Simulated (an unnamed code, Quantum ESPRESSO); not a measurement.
**Quantum ESPRESSO and the unnamed code on the carriers of KCuCl2 (invented, CuAu-ordered zincblende type)**

Aim: do two plane-wave programs agree on the gap, masses and deformation potentials of KCuCl2 (invented, CuAu-ordered zincblende type)?

Main program and level: Quantum ESPRESSO 7.5 and the unnamed code; DFT PBEsol, scalar-relativistic, plane waves, GBRV ultrasoft pseudopotentials, in the first sound run; inputs show where later runs differ.

**1. Starting point**

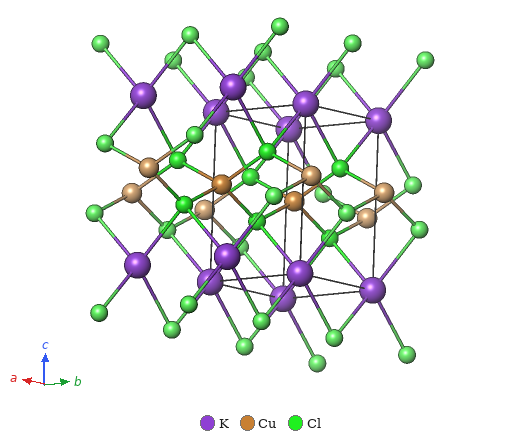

The starting structure, seen from a free direction (potassium purple, copper orange, chlorine green). 2×1×1 cells are drawn. Some periodic images of atoms are drawn too.

**2. Ground state, Quantum ESPRESSO**

The self-consistent density of the unstrained cell, on which its band runs build.

scf.in reads:

```
&control
   calculation = 'scf'
   prefix = 'x'
   outdir = './tmp'
   pseudo_dir = './pseudo'
   tprnfor = .true.
   tstress = .true.
/
&system
   ibrav = 0
   nat = 4
   ntyp = 3
   ecutwfc = 45.0
   ecutrho = 270.0
   occupations = 'fixed'
   nbnd = 23
/
&electrons
   conv_thr = 1.0d-12
   mixing_beta = 0.7
   electron_maxstep = 100
/
ATOMIC_SPECIES
 K      39.0983  K.upf
 Cu     63.5460  Cu.upf
 Cl     35.4500  Cl.upf
CELL_PARAMETERS angstrom
     4.175127744    0.000000000    0.000000000
     0.000000000    4.175127744    0.000000000
     0.000000000    0.000000000    6.209476945
ATOMIC_POSITIONS crystal
 K      0.000000000   0.000000000   0.000000000
 Cu     0.500000000   0.500000000   0.500000000
 Cl     0.000000000   0.500000000   0.331610212
 Cl     0.500000000   0.000000000   0.668389788
K_POINTS automatic
 6 6 4 0 0 0
```

On the command line:

```bash
$ OMP_NUM_THREADS=1 mpirun -n 4 pw.x -nk 4 -in scf.in > scf.out
```

Output:

```text
Program PWSCF v.7.5

     This program is part of the open-source Quantum ESPRESSO suite
     for quantum simulation of materials; please cite
         "P. Giannozzi et al., J. Phys.:Condens. Matter 21 395502 (2009);
         "P. Giannozzi et al., J. Phys.:Condens. Matter 29 465901 (2017);
         "P. Giannozzi et al., J. Chem. Phys. 152 154105 (2020);
     in publications or presentations arising from this work. More details at

     Message from routine setup:
     using ibrav=0 with symmetry is DISCOURAGED, use correct ibrav instead

     G-vector sticks info
     --------------------
     sticks:   dense  smooth     PW     G-vecs:    dense   smooth      PW
     Sum        1353     885    261                54741    29775    4831

     Using Slab Decomposition

     bravais-lattice index     =            0
     lattice parameter (alat)  =       7.8898  a.u.
     unit-cell volume          =     730.4511 (a.u.)^3
     number of atoms/cell      =            4
     number of atomic types    =            3
     number of electrons       =        42.00
     number of Kohn-Sham states=           23
     kinetic-energy cutoff     =      45.0000  Ry
     charge density cutoff     =     270.0000  Ry
     scf convergence threshold =      1.0E-12
     mixing beta               =       0.7000
     number of iterations used =            8  plain     mixing
     Exchange-correlation= SLA  PW   PSX  PSC
                           (   1   4  10   8   0   0   0)

     celldm(1)=   7.889848  celldm(2)=   0.000000  celldm(3)=   0.000000
     celldm(4)=   0.000000  celldm(5)=   0.000000  celldm(6)=   0.000000

     crystal axes: (cart. coord. in units of alat)
               a(1) = (   1.000000   0.000000   0.000000 )
               a(2) = (   0.000000   1.000000   0.000000 )
               a(3) = (   0.000000   0.000000   1.487254 )

     reciprocal axes: (cart. coord. in units 2 pi/alat)
               b(1) = (  1.000000  0.000000  0.000000 )
               b(2) = (  0.000000  1.000000  0.000000 )
               b(3) = (  0.000000  0.000000  0.672380 )

     PseudoPot. # 1 for K  read from file:
     ./pseudo/K.upf
     Pseudo is Ultrasoft + core correction, Zval =  9.0
     Using radial grid of  841 points,  6 beta functions with:
                l(1) =   0
                l(2) =   0
                l(3) =   1
                l(4) =   1
                l(5) =   2
                l(6) =   2
     Q(r) pseudized with  6 coefficients,  rinner =    1.500   1.500   1.500
                                                       1.500   1.500

     PseudoPot. # 2 for Cu read from file:
     ./pseudo/Cu.upf
     Pseudo is Ultrasoft + core correction, Zval = 19.0
     Using radial grid of  867 points,  6 beta functions with:
                l(1) =   0
                l(2) =   0
                l(3) =   1
                l(4) =   1
                l(5) =   2
                l(6) =   2
     Q(r) pseudized with  8 coefficients,  rinner =    1.150   1.150   1.150
                                                       1.150   1.150

     PseudoPot. # 3 for Cl read from file:
     ./pseudo/Cl.upf
     Pseudo is Ultrasoft + core correction, Zval =  7.0
     Using radial grid of  909 points,  6 beta functions with:
                l(1) =   0
                l(2) =   0
                l(3) =   1
                l(4) =   1
                l(5) =   2
                l(6) =   2
     Q(r) pseudized with  8 coefficients,  rinner =    1.300   1.300   1.300
                                                       1.300   1.300

     atomic species   valence    mass     pseudopotential
     K                 9.00    39.09830     K ( 1.00)
     Cu               19.00    63.54600     Cu( 1.00)
     Cl                7.00    35.45000     Cl( 1.00)

      8 Sym. Ops. (no inversion) found

   Cartesian axes

     site n.     atom                  positions (alat units)
         1        K      tau(   1) = (   0.0000000   0.0000000   0.0000000  )
         2        Cu     tau(   2) = (   0.5000000   0.5000000   0.7436272  )
         3        Cl     tau(   3) = (   0.0000000   0.5000000   0.4931887  )
         4        Cl     tau(   4) = (   0.5000000   0.0000000   0.9940656  )

     number of k points=    30
                       cart. coord. in units 2pi/alat
        k(    1) = (   0.0000000   0.0000000   0.0000000), wk =   0.0138889
        k(    2) = (   0.0000000   0.0000000   0.1680950), wk =   0.0277778
        k(    3) = (   0.0000000   0.0000000  -0.3361900), wk =   0.0138889
        k(    4) = (   0.0000000   0.1666667   0.0000000), wk =   0.0555556
        k(    5) = (   0.0000000   0.1666667   0.1680950), wk =   0.1111111
        k(    6) = (   0.0000000   0.1666667  -0.3361900), wk =   0.0555556
        k(    7) = (   0.0000000   0.3333333   0.0000000), wk =   0.0555556
        k(    8) = (   0.0000000   0.3333333   0.1680950), wk =   0.1111111
        k(    9) = (   0.0000000   0.3333333  -0.3361900), wk =   0.0555556
        k(   10) = (   0.0000000  -0.5000000   0.0000000), wk =   0.0277778
        k(   11) = (   0.0000000  -0.5000000   0.1680950), wk =   0.0555556
        k(   12) = (   0.0000000  -0.5000000  -0.3361900), wk =   0.0277778
        k(   13) = (   0.1666667   0.1666667   0.0000000), wk =   0.0555556
        k(   14) = (   0.1666667   0.1666667   0.1680950), wk =   0.1111111
        k(   15) = (   0.1666667   0.1666667  -0.3361900), wk =   0.0555556
        k(   16) = (   0.1666667   0.3333333   0.0000000), wk =   0.1111111
[...]
k(   23) = (   0.3333333   0.3333333   0.1680950), wk =   0.1111111
        k(   24) = (   0.3333333   0.3333333  -0.3361900), wk =   0.0555556
        k(   25) = (   0.3333333  -0.5000000   0.0000000), wk =   0.0555556
        k(   26) = (   0.3333333  -0.5000000   0.1680950), wk =   0.1111111
        k(   27) = (   0.3333333  -0.5000000  -0.3361900), wk =   0.0555556
        k(   28) = (  -0.5000000  -0.5000000   0.0000000), wk =   0.0138889
        k(   29) = (  -0.5000000  -0.5000000   0.1680950), wk =   0.0277778
        k(   30) = (  -0.5000000  -0.5000000  -0.3361900), wk =   0.0138889

     Dense  grid:    54741 G-vectors     FFT dimensions: (  45,  45,  64)

     Smooth grid:    29775 G-vectors     FFT dimensions: (  36,  36,  54)

     Initial potential from superposition of free atoms

     starting charge      40.4963, renormalised to      42.0000

     negative rho (up, down):  3.156E-02 0.000E+00
     Starting wfcs are   29 randomized atomic wfcs

     per-process dynamical memory:    52.4 Mb

     Self-consistent Calculation

     iteration #  1     ecut=    45.00 Ry     beta= 0.70
[...]
ethr =  1.28E-13,  avg # of iterations = 12.0

     negative rho (up, down):  2.892E-02 0.000E+00

     total energy              =    -527.14892039 Ry
     estimated scf accuracy    <          2.7E-10 Ry

     iteration # 14     ecut=    45.00 Ry     beta= 0.70
     Davidson diagonalization with overlap
     ethr =  1.28E-13,  avg # of iterations =  4.1

     negative rho (up, down):  2.892E-02 0.000E+00

     total energy              =    -527.14892039 Ry
     estimated scf accuracy    <          2.1E-11 Ry

     iteration # 15     ecut=    45.00 Ry     beta= 0.70
     Davidson diagonalization with overlap
     ethr =  1.00E-13,  avg # of iterations =  2.0

     negative rho (up, down):  2.892E-02 0.000E+00

     End of self-consistent calculation

          k = 0.0000 0.0000 0.0000 (  3725 PWs)   bands (ev):

  -106.0167 -63.6669 -63.5842 -63.5842 -25.6534 -11.3377 -11.0408  -9.2340
    -9.2340  -8.9591  -0.2628  -0.1358  -0.1358   0.5052   1.1394   1.1394
     3.2580   3.4501   4.1949   4.1949   4.2859   5.6541   7.5904

          k = 0.0000 0.0000 0.1681 (  3729 PWs)   bands (ev):

  -106.0167 -63.6669 -63.5842 -63.5842 -25.6534 -11.4225 -10.9350  -9.2338
    -9.2338  -8.9796  -0.2030  -0.1455  -0.1455   0.3710   1.1455   1.1455
     3.2583   3.4364   4.2069   4.2069   4.2209   6.1422   7.7233

          k = 0.0000 0.0000-0.3362 (  3754 PWs)   bands (ev):

  -106.0167 -63.6669 -63.5842 -63.5842 -25.6534 -11.4806 -10.8551  -9.2337
    -9.2337  -9.0011  -0.1550  -0.1550  -0.0976   0.1941   1.1515   1.1515
     3.2586   3.4244   4.1776   4.2189   4.2189   7.0497   7.2906

          k = 0.0000 0.1667 0.0000 (  3731 PWs)   bands (ev):

  -106.0167 -63.6669 -63.5842 -63.5842 -25.6514 -11.3013 -11.0413  -9.2468
    -9.2310  -8.9792  -0.5349  -0.1152  -0.0156   0.4962   1.0519   1.1194
     3.3287   3.4141   3.8853   4.1572   4.3209   6.1562   7.9538

          k = 0.0000 0.1667 0.1681 (  3727 PWs)   bands (ev):

  -106.0167 -63.6669 -63.5842 -63.5842 -25.6514 -11.3757 -10.9518  -9.2448
    -9.2308  -8.9955  -0.5269  -0.1227  -0.0109   0.3851   1.1058   1.1221
     3.3299   3.4070   3.8829   4.1687   4.3141   6.5294   8.0131

          k = 0.0000 0.1667-0.3362 (  3734 PWs)   bands (ev):

  -106.0167 -63.6669 -63.5842 -63.5842 -25.6514 -11.4270 -10.8849  -9.2425
    -9.2307  -9.0124  -0.5195  -0.1301   0.0082   0.2739   1.1247   1.1468
     3.3311   3.4006   3.8793   4.1802   4.3141   7.2011   7.6262

          k = 0.0000 0.3333 0.0000 (  3723 PWs)   bands (ev):

  -106.0167 -63.6669 -63.5843 -63.5842 -25.6474 -11.2187 -11.0529  -9.2480
    -9.2249  -9.0415  -0.9586  -0.0720   0.1011   0.4311   1.0304   1.0777
     3.3019   3.5034   3.5625   4.0493   4.2666   7.1226   8.5047

          k = 0.0000 0.3333 0.1681 (  3738 PWs)   bands (ev):

  -106.0167 -63.6669 -63.5843 -63.5842 -25.6474 -11.2603 -11.0078  -9.2471
    -9.2248  -9.0447  -0.9518  -0.0746   0.0154   0.4029   1.0733   1.1449
     3.3060   3.5071   3.5632   4.0589   4.2774   7.1945   8.5381

          k = 0.0000 0.3333-0.3362 (  3746 PWs)   bands (ev):

[...]
3.3100   3.5108   3.5638   4.0686   4.2894   7.2380   8.6441

          k = 0.0000-0.5000 0.0000 (  3716 PWs)   bands (ev):

[...]
3.2095   3.4412   3.6347   3.9520   4.2431   7.8520   8.6576

          k = 0.0000-0.5000 0.1681 (  3732 PWs)   bands (ev):

[...]
3.2178   3.4418   3.6411   3.9592   4.2525   7.5231   8.9151

          k = 0.0000-0.5000-0.3362 (  3736 PWs)   bands (ev):

[...]
3.2261   3.4424   3.6474   3.9665   4.2630   7.2937   9.2661

          k = 0.1667 0.1667 0.0000 (  3730 PWs)   bands (ev):

[...]
3.3452   3.4102   3.7970   3.9456   4.3117   6.6211   8.3366

          k = 0.1667 0.1667 0.1681 (  3730 PWs)   bands (ev):

[...]
3.3486   3.4083   3.7902   3.9663   4.3151   6.9344   8.3396

          k = 0.1667 0.1667-0.3362 (  3732 PWs)   bands (ev):

[...]
3.3515   3.4067   3.7842   3.9851   4.3209   7.5702   7.8406

          k = 0.1667 0.3333 0.0000 (  3736 PWs)   bands (ev):

[...]
3.2937   3.4359   3.5736   3.8287   4.2075   7.5239   8.8040

          k = 0.1667 0.3333 0.1681 (  3730 PWs)   bands (ev):

[...]
k = 0.1667 0.3333-0.3362 (  3716 PWs)   bands (ev):

[...]
k = 0.1667-0.5000 0.0000 (  3730 PWs)   bands (ev):

[...]
k = 0.1667-0.5000 0.1681 (  3720 PWs)   bands (ev):

[...]
k = 0.1667-0.5000-0.3362 (  3720 PWs)   bands (ev):

[...]
k = 0.3333 0.3333 0.0000 (  3728 PWs)   bands (ev):

[...]
k = 0.3333 0.3333 0.1681 (  3708 PWs)   bands (ev):

[...]
3.2541   3.3696   3.3779   3.7766   3.9996   8.1878   9.1348

          k = 0.3333 0.3333-0.3362 (  3706 PWs)   bands (ev):

[...]
3.2624   3.3714   3.3768   3.7982   3.9729   8.5021   8.9481

          k = 0.3333-0.5000 0.0000 (  3712 PWs)   bands (ev):

[...]
3.2091   3.2490   3.3416   3.7677   3.9437   8.3247   8.6816

          k = 0.3333-0.5000 0.1681 (  3708 PWs)   bands (ev):

[...]
3.2179   3.2492   3.3404   3.7927   3.9041   8.4379   8.8884

          k = 0.3333-0.5000-0.3362 (  3696 PWs)   bands (ev):

  -106.0166 -63.6668 -63.5843 -63.5843 -25.6396 -11.0763 -11.0572  -9.2560
    -9.2215  -9.1311  -1.3581  -0.1901   0.0493   0.6144   0.6730   1.3158
     3.2276   3.2493   3.3390   3.8164   3.8647   8.6325   9.0599

          k =-0.5000-0.5000 0.0000 (  3712 PWs)   bands (ev):

  -106.0166 -63.6669 -63.5843 -63.5843 -25.6377 -11.0545 -11.0545  -9.2050
    -9.2050  -9.1970  -1.5255  -0.1831  -0.1117   0.6732   0.6732   1.5466
     3.1808   3.2086   3.2086   3.8018   3.8334   8.3216   8.6949

          k =-0.5000-0.5000 0.1681 (  3704 PWs)   bands (ev):

  -106.0166 -63.6669 -63.5843 -63.5843 -25.6376 -11.0519 -11.0519  -9.2099
    -9.2099  -9.1994  -1.4974  -0.1520  -0.0793   0.6832   0.6832   1.4017
     3.1929   3.2070   3.2070   3.7779   3.8298   8.5465   8.7843

          k =-0.5000-0.5000-0.3362 (  3680 PWs)   bands (ev):

  -106.0166 -63.6668 -63.5843 -63.5843 -25.6376 -11.0492 -11.0492  -9.2148
    -9.2148  -9.2016  -1.4677  -0.1940   0.0467   0.6932   0.6932   1.2365
     3.2054   3.2054   3.2069   3.7232   3.8559   8.8006   8.8837

     highest occupied, lowest unoccupied level (ev):     4.3209    5.6541

!    total energy              =    -527.14892039 Ry
     estimated scf accuracy    <          4.2E-13 Ry

     The total energy is the sum of the following terms:
     one-electron contribution =    -505.71912469 Ry
     hartree contribution      =     265.53667814 Ry
     xc contribution           =     -66.22079835 Ry
     ewald contribution        =    -220.74567549 Ry

     convergence has been achieved in  15 iterations

     negative rho (up, down):  2.892E-02 0.000E+00

     Forces acting on atoms (cartesian axes, Ry/au):

     atom    1 type  1   force =     0.00000000    0.00000000    0.00000000
     atom    2 type  2   force =     0.00000000    0.00000000    0.00000000
     atom    3 type  3   force =     0.00000000    0.00000000   -0.00000698
     atom    4 type  3   force =     0.00000000    0.00000000    0.00000698

     Total force =     0.000010     Total SCF correction =     0.000001

     Computing stress (Cartesian axis) and pressure

     negative rho (up, down):  2.892E-02 0.000E+00
          total   stress  (Ry/bohr**3)                   (kbar)     P=       -0.32
  -0.00000298  -0.00000000   0.00000000           -0.44       -0.00        0.00
  -0.00000000  -0.00000298   0.00000000           -0.00       -0.44        0.00
   0.00000000   0.00000000  -0.00000066            0.00        0.00       -0.10

     Writing all to output data dir ./tmp/x.save/ :
     XML data file, charge density, pseudopotentials, collected wavefunctions

   JOB DONE.
```

Wall time 29 s (4 MPI ranks of Arm Neoverse V2, shared host); peak memory 0.13 GiB.

Numbers from this step:

```
free energy                  : -7172.2264 eV
energy per atom              : -1793.0566 eV
volume per atom              : 27.06 Å³
pressure                     : -0.03267 GPa
gap on the ground-state mesh : 1.333 eV
```

At this level the gap is 1.33 eV on the k-mesh of the self-consistent run, which can miss the band edges.

[end of part 1 of 4]

[Launcher and loader lines and one remark on files are left out of these logs.]

[Logs are printed without paths, hosts, clocks, repeated set-up lines and the standing remarks that a program may print on its own settings, such as how far it seeks lower states.]

[Hosts, paths, dates, database ids (printed as entryN), source tags and the programs' standing remarks are cut or masked in the printed files.]
